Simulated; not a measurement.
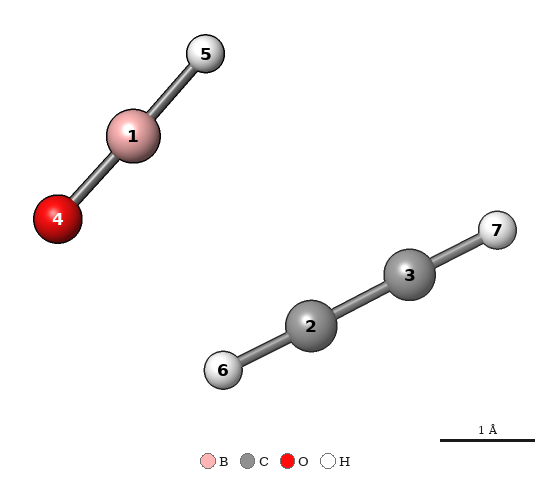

The atoms are numbered. The computed structure is the end point of a PBE0-D4/def2-TZVP optimisation. No frequency run is at hand to confirm it as a minimum.

Give the bond lengths.

| bond | length (Å) |
| --- | --- |
| B1–O4 | 1.200 |
| B1–H5 | 1.172 |
| C2–C3 | 1.198 |
| C2–H6 | 1.066 |
| C3–H7 | 1.065 |

Run time: the PBE0-D4/def2-TZVP run behind this (7 atoms in its input) took 18 s of wall time on 2 threads of Arm Neoverse V1. The host was shared, and the program was a development build.
